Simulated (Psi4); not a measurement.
## CHClFNSi: energy and gradient calculation

- system: CHClFNSi, SMILES N#C[SiH](F)Cl
- method: wB97X-D/aug-cc-pVDZ, RKS (Psi4 1.11)

The geometry comes from this level: PBE0-D4/def2-TZVP.

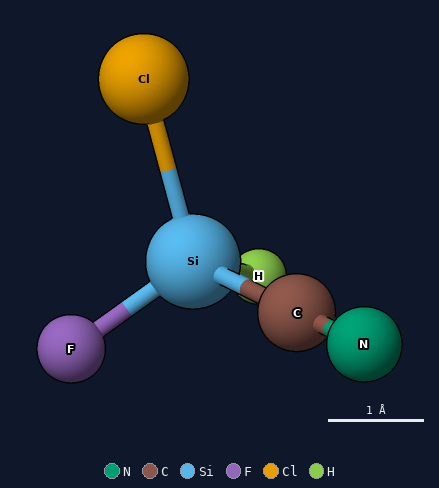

*The structure (ball-and-stick view, seen at a tilt).*

## Input (input.inp)
```
memory 1600 MB

molecule m {
  0 1
  N     -1.977800     0.308700     1.400100
  C     -1.043300     0.191200     0.738300
  Si     0.411900    -0.001400    -0.370200
  F      1.492700     1.050000     0.097500
  Cl     1.130200    -1.872300    -0.149400
  H      0.028400     0.259800    -1.762400
  units angstrom
  symmetry c1
}

set {
  basis                     aug-cc-pVDZ
  scf_type                  df
  orbital_optimizer_package ooo
}

energy_value, wavefunction = gradient('wb97x-d', return_wfn=True)
print_variables()
```

Launch command:
```bash
psi4 -n 1 input.inp input.out
```

## Log
```
Psi4 1.11 release

gradient() will perform analytic gradient computation.

   => Loading Basis Set <=

    Name: AUG-CC-PVDZ
    Role: ORBITAL
    Keyword: BASIS

   => WB97X-D: Empirical Dispersion <=

    Chai and Head-Gordon Dispersion Correction

        s6 =       1.000000

         ---------------------------------------------------------
                                   SCF
                              RKS Reference
                        1 Threads,   1525 MiB Core
         ---------------------------------------------------------

  ==> Geometry <==

    Molecular point group: c1
    Full point group: C1

    Geometry (in Angstrom), charge = 0, multiplicity = 1:

       Center              X                  Y                   Z               Mass
    ------------   -----------------  -----------------  -----------------  -----------------
         N           -2.337747895014     0.663745812104     1.281151416575    14.003074004430
         C           -1.403247895014     0.546245812104     0.619351416575    12.000000000000
         SI           0.051952104986     0.353645812104    -0.489148583425    27.976926534650
         F            1.132752104986     1.405045812104    -0.021448583425    18.998403162730
         CL           0.770252104986    -1.517254187896    -0.268348583425    34.968852682000
         H           -0.331547895014     0.614845812104    -1.881348583425     1.007825032230

  Running in c1 symmetry.

  Rotational constants: A =      0.14835  B =      0.07779  C =      0.05534 [cm^-1]
  Rotational constants: A =   4447.47886  B =   2331.99669  C =   1659.10951 [MHz]
  Nuclear repulsion =  256.963226046751402

  Charge       = 0
  Multiplicity = 1
  Electrons    = 54
  Nalpha       = 27
  Nbeta        = 27

  ==> Algorithm <==

  SCF Algorithm Type is DF.
  DIIS enabled.
  MOM disabled.
  Fractional occupation disabled.
  Guess Type is SAD.
  Energy threshold   = 1.00e-08
  Density threshold  = 1.00e-08
  Integral threshold = 1.00e-12

  ==> Primary Basis <==

  Basis Set: AUG-CC-PVDZ
    Blend: AUG-CC-PVDZ
    Number of shells: 54
    Number of basis functions: 132
    Number of Cartesian functions: 142
    Spherical Harmonics?: true
    Max angular momentum: 2

  ==> DFT Potential <==

   => LibXC <=

    Version 7.1.2

   => Composite Functional: WB97X-D <=

    wB97X-D Hyb-GGA Exchange-Correlation Functional

    Deriv               =              1
    GGA                 =           TRUE
    Meta                =          FALSE

    Exchange Hybrid     =           TRUE
    MP2 Hybrid          =          FALSE

   => Exchange-Correlation Functionals <=

    1.0000   wB97X-D range-separated functional

   => Exact (HF) Exchange <=

    0.7780            HF,LR [omega = 0.2000]
    0.2220               HF

   => LibXC Density Thresholds  <==

    XC_HYB_GGA_XC_WB97X_D:  1.00E-14

   => Molecular Quadrature <=

    Radial Scheme          =       TREUTLER
    Pruning Scheme         =           NONE
    Nuclear Scheme         =       TREUTLER

    Blocking Scheme        =         OCTREE
    BS radius alpha        =              1
    Pruning alpha          =              1
    Radial Points          =             75
    Spherical Points       =            302
    Total Points           =         131564
    Total Blocks           =           1069
    Max Points             =            256
    Max Functions          =            132
    Weights Tolerance      =       1.00E-15

   => Loading Basis Set <=

    Name: (AUG-CC-PVDZ AUX)
    Role: JKFIT
    Keyword: DF_BASIS_SCF

  ==> Integral Setup <==

  DFHelper Memory: AOs need 0.218 GiB; user supplied 0.680 GiB.
  SCF_SUBTYPE=INCORE selected. In-core MEM_DF algorithm will be used.
  Using in-core AOs.

  ==> MemDFJK: Density-Fitted J/K Matrices <==

    J tasked:                   Yes
    K tasked:                   Yes
    wK tasked:                  Yes
    Omega:                2.000E-01
    Memory [MiB]:               695
    Algorithm:                 Core
    Schwarz Cutoff:           1E-12
    Mask sparsity (%):       0.0459
    Fitting Condition:        1E-10

   => Auxiliary Basis Set <=

  Basis Set: (AUG-CC-PVDZ AUX)
    Blend: AUG-CC-PVDZ-JKFIT
    Number of shells: 176
    Number of basis functions: 546
    Number of Cartesian functions: 638
    Spherical Harmonics?: true
    Max angular momentum: 3

  Cached 100.0% of DFT collocation blocks in 0.438 [GiB].

  Minimum eigenvalue in the overlap matrix is 2.9686861566E-04.
  Reciprocal condition number of the overlap matrix is 3.7410156409E-05.
    Using symmetric orthogonalization.

  ==> Pre-Iterations <==

  SCF Guess: Superposition of Atomic Densities via on-the-fly atomic UHF (no occupation information).

   -------------------------
    Irrep   Nso     Nmo
   -------------------------
     A        132     132
   -------------------------
    Total     132     132
   -------------------------

  ==> Iterations <==

                           Total Energy        Delta E     RMS |[F,P]|

   @DF-RKS iter SAD:  -942.23232551579963   -9.42232e+02   0.00000e+00
   @DF-RKS iter   1:  -942.90885742620503   -9.42909e+02   4.23441e-03 ADIIS+DIIS
   @DF-RKS iter   2:  -942.90885742620503    0.00000e+00   5.01583e-03 EDIIS+DIIS
   @DF-RKS iter   3:  -943.03493902344951   -1.26082e-01   9.06853e-04 EDIIS+DIIS
   @DF-RKS iter   4:  -943.04102816939746   -6.08915e-03   3.19612e-04 EDIIS+DIIS
   @DF-RKS iter   5:  -943.04169374847186   -6.65579e-04   9.47236e-05 ADIIS+DIIS
   @DF-RKS iter   6:  -943.04175916648012   -6.54180e-05   1.44578e-05 DIIS
   @DF-RKS iter   7:  -943.04176181124160   -2.64476e-06   4.85446e-06 DIIS
   @DF-RKS iter   8:  -943.04176204290195   -2.31660e-07   3.21452e-06 DIIS
   @DF-RKS iter   9:  -943.04176214080462   -9.79027e-08   6.26832e-07 DIIS
   @DF-RKS iter  10:  -943.04176214495067   -4.14605e-09   2.14988e-07 DIIS
   @DF-RKS iter  11:  -943.04176214550898   -5.58316e-10   3.65475e-08 DIIS
   @DF-RKS iter  12:  -943.04176214555775   -4.87717e-11   1.46661e-08 DIIS
   @DF-RKS iter  13:  -943.04176214557015   -1.23919e-11   7.40012e-09 Converged
  Energy and wave function converged.

  ==> Post-Iterations <==

   Electrons on quadrature grid:
      Ntotal   =   54.0000201200 ; deviation = 2.012e-05

    Orbital Energies [Eh]
    ---------------------

    Doubly Occupied:

       1A   -101.752755     2A    -66.429547     3A    -24.870686
       4A    -14.493193     5A    -10.350186     6A     -9.626079
       7A     -7.370978     8A     -7.364648     9A     -7.364361
      10A     -5.530590    11A     -3.877219    12A     -3.875872
      13A     -3.873093    14A     -1.344753    15A     -1.040974
      16A     -0.974894    17A     -0.731990    18A     -0.630924
      19A     -0.592744    20A     -0.587104    21A     -0.541205
      22A     -0.507074    23A     -0.482483    24A     -0.469213
      25A     -0.459152    26A     -0.450427    27A     -0.443315

    Virtual:

      28A      0.010072    29A      0.017251    30A      0.044396
      31A      0.054115    32A      0.058184    33A      0.060576
      34A      0.086473    35A      0.099756    36A      0.114935
      37A      0.123692    38A      0.128440    39A      0.134078
      40A      0.141945    41A      0.151384    42A      0.165317
      43A      0.175655    44A      0.187815    45A      0.198976
      46A      0.222211    47A      0.226855    48A      0.238704
      49A      0.248231    50A      0.268320    51A      0.280168
      52A      0.286741    53A      0.296103    54A      0.316852
      55A      0.318252    56A      0.333907    57A      0.345306
      58A      0.355100    59A      0.366395    60A      0.411316
      61A      0.430679    62A      0.440343    63A      0.445865
      64A      0.457440    65A      0.471026    66A      0.483745
      67A      0.497139    68A      0.508955    69A      0.524125
      70A      0.557950    71A      0.575820    72A      0.603934
      73A      0.646542    74A      0.658387    75A      0.673770
      76A      0.691221    77A      0.710787    78A      0.714499
      79A      0.741842    80A      0.793701    81A      0.805499
      82A      0.836739    83A      0.874061    84A      0.894277
      85A      0.897375    86A      0.917161    87A      0.925829
      88A      0.945258    89A      0.971104    90A      0.994732
      91A      1.007560    92A      1.046785    93A      1.121696
      94A      1.160419    95A      1.242412    96A      1.251463
      97A      1.262124    98A      1.307068    99A      1.328085
     100A      1.342679   101A      1.356513   102A      1.360698
     103A      1.402434   104A      1.420185   105A      1.471934
     106A      1.495702   107A      1.519651   108A      1.522579
     109A      1.538567   110A      1.577477   111A      1.589929
     112A      1.663725   113A      1.693801   114A      1.776577
     115A      1.828326   116A      1.884828   117A      1.899487
     118A      1.984544   119A      2.125119   120A      2.301905
     121A      2.381189   122A      2.384271   123A      2.617413
     124A      2.621483   125A      2.808671   126A      2.862402
     127A      3.171891   128A      4.529726   129A      4.538522
     130A      4.627748   131A      4.643951   132A      4.695120

    Final Occupation by Irrep:
              A
    DOCC [    27 ]
    NA   [    27 ]
    NB   [    27 ]

  @DF-RKS Final Energy:  -943.04334358687674

   => Energetics <=

    Nuclear Repulsion Energy =            256.9632260467514016
    One-Electron Energy =               -1812.1642170201905628
    Two-Electron Energy =                 664.2749582062303944
    DFT Exchange-Correlation Energy =     -52.1157293783588216
    Empirical Dispersion Energy =          -0.0015814413090677
    VV10 Nonlocal Energy =                  0.0000000000000000
    Total Energy =                       -943.0433435868767447

Computation Completed

Properties will be evaluated at   0.000000,   0.000000,   0.000000 [a0]

Properties computed using the SCF density matrix

 Multipole Moments:

 ------------------------------------------------------------------------------------
     Multipole            Electronic (a.u.)      Nuclear  (a.u.)        Total (a.u.)
 ------------------------------------------------------------------------------------

 L = 1.  Multiply by 2.5417464519 to convert [e a0] to [Debye]
 Dipole X            :          2.5968769           -2.0765942            0.5202827
 Dipole Y            :         -0.8113149            0.6456700           -0.1656449
 Dipole Z            :          0.6056893           -1.5122033           -0.9065140
 Magnitude           :                                                    1.0582533

 ------------------------------------------------------------------------------------

	total time  =          9 seconds =       0.15 minutes

         ------------------------------------------------------------
                                   SCF GRAD
         ------------------------------------------------------------

  ==> Geometry <==

    Molecular point group: c1
    Full point group: C1

    Geometry (in Angstrom), charge = 0, multiplicity = 1:

       Center              X                  Y                   Z               Mass
    ------------   -----------------  -----------------  -----------------  -----------------
         N           -2.337747895014     0.663745812104     1.281151416575    14.003074004430
         C           -1.403247895014     0.546245812104     0.619351416575    12.000000000000
         SI           0.051952104986     0.353645812104    -0.489148583425    27.976926534650
         F            1.132752104986     1.405045812104    -0.021448583425    18.998403162730
         CL           0.770252104986    -1.517254187896    -0.268348583425    34.968852682000
         H           -0.331547895014     0.614845812104    -1.881348583425     1.007825032230

  Nuclear repulsion =  256.963226046751402

  ==> Basis Set <==

  Basis Set: AUG-CC-PVDZ
    Blend: AUG-CC-PVDZ
    Number of shells: 54
    Number of basis functions: 132
    Number of Cartesian functions: 142
    Spherical Harmonics?: true
    Max angular momentum: 2

  ==> DFJKGrad: Density-Fitted SCF Gradients <==

    Gradient:                    1
    J tasked:                  Yes
    K tasked:                  Yes
    wK tasked:                 Yes
    Omega:               2.000E-01
    Integrals threads:           1
    Memory [MiB]:             1144
    Schwarz Cutoff:          1E-12
    Fitting Condition:       1E-10

   => Auxiliary Basis Set <=

  Basis Set: (AUG-CC-PVDZ AUX)
    Blend: AUG-CC-PVDZ-JKFIT
    Number of shells: 176
    Number of basis functions: 546
    Number of Cartesian functions: 638
    Spherical Harmonics?: true
    Max angular momentum: 3

  ==> DFT Potential <==

   => LibXC <=

    Version 7.1.2

   => Composite Functional: WB97X-D <=

    wB97X-D Hyb-GGA Exchange-Correlation Functional

    Deriv               =              1
    GGA                 =           TRUE
    Meta                =          FALSE

    Exchange Hybrid     =           TRUE
    MP2 Hybrid          =          FALSE

   => Exchange-Correlation Functionals <=

    1.0000   wB97X-D range-separated functional

   => Exact (HF) Exchange <=

    0.7780            HF,LR [omega = 0.2000]
    0.2220               HF

   => LibXC Density Thresholds  <==

    XC_HYB_GGA_XC_WB97X_D:  1.00E-14

   => Molecular Quadrature <=

    Radial Scheme          =       TREUTLER
    Pruning Scheme         =           NONE
    Nuclear Scheme         =       TREUTLER

    Blocking Scheme        =         OCTREE
    BS radius alpha        =              1
    Pruning alpha          =              1
    Radial Points          =             75
    Spherical Points       =            302
    Total Points           =         131564
    Total Blocks           =           1069
    Max Points             =            256
    Max Functions          =            132
    Weights Tolerance      =       1.00E-15

  -Total Gradient:
     Atom            X                  Y                   Z
    ------   -----------------  -----------------  -----------------
       1        0.015972637759    -0.002032160421    -0.011144466111
       2       -0.010717763882     0.001116018940     0.006926000269
       3        0.022034526438     0.010659337695     0.013415322781
       4       -0.022234522895    -0.021613226971    -0.010061029069
       5       -0.005292468424     0.012800932569    -0.001471132830
       6        0.000636651810    -0.000383261853     0.002656172736

	total time  =          3 seconds =       0.05 minutes

  Variable Map:
  ----------------------------------------------------------------------------
  "CURRENT ENERGY"                       =>    -943.043343586877
  "CURRENT REFERENCE ENERGY"             =>    -943.043343586877
  "DFT FUNCTIONAL TOTAL ENERGY"          =>    -943.041762145568
  "DFT TOTAL ENERGY"                     =>    -943.043343586877
  "DFT VV10 ENERGY"                      =>       0.000000000000
  "DFT XC ENERGY"                        =>     -52.115729378359
  "DISPERSION CORRECTION ENERGY"         =>      -0.001581441309
  "GRID ELECTRONS ALPHA"                 =>      27.000010060000
  "GRID ELECTRONS BETA"                  =>      27.000010060000
  "GRID ELECTRONS TOTAL"                 =>      54.000020120001
  "NUCLEAR REPULSION ENERGY"             =>     256.963226046751
  "ONE-ELECTRON ENERGY"                  =>   -1812.164217020191
  "SCF ITERATION ENERGY"                 =>    -943.043343586877
  "SCF ITERATIONS"                       =>      13.000000000000
  "SCF TOTAL ENERGY"                     =>    -943.043343586877
  "TWO-ELECTRON ENERGY"                  =>     664.274958206230
  "WB97X-D DISPERSION CORRECTION ENERGY" =>      -0.001581441309
  "XC GRID RADIAL POINTS"                =>      75.000000000000
  "XC GRID SPHERICAL POINTS"             =>     302.000000000000
  "XC GRID TOTAL POINTS"                 =>  131564.000000000000

  Array Variable Map:
  ----------------------------------------------------------------------------
  "-D GRADIENT"                          =>      -0.000051526751 ... 0.000113254619 6 by 3
  "CURRENT DIPOLE"                       =>       0.520282737825 ... -0.906513969414 1 by 3
  "CURRENT GRADIENT"                     =>       0.015972637759 ... 0.002656172736 6 by 3
  "DFT TOTAL GRADIENT"                   =>       0.015972637759 ... 0.002656172736 6 by 3
  "SCF DIPOLE"                           =>       0.520282737825 ... -0.906513969414 1 by 3
  "SCF TOTAL ENERGIES"                   =>    -943.043343586877 ... -943.043343586877 1 by 1
  "SCF TOTAL GRADIENT"                   =>       0.015972637759 ... 0.002656172736 6 by 3

    Psi4 run time: 0:00:11.56
```

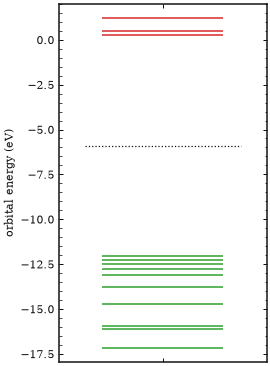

*Orbital energies near the frontier; the dotted line parts filled from empty levels, and levels within 0.02 eV of each other stand side by side.*

Highest filled −12.06 eV, lowest empty 0.27 eV, 12.33 eV apart.

## Results in brief

```tsv
quantity	value
outcome	converged
total energy	−943.043344 hartree
dispersion energy	−0.001581 hartree
basis functions	132
largest force	1.676 eV/Å
HOMO	−12.06 eV
LUMO	0.27 eV
dipole moment	2.69 D
hardware	1 thread of Intel Xeon (Granite Rapids), 16 GiB of memory available, shared host
wall time	12 s
peak memory	0.9 GiB
```
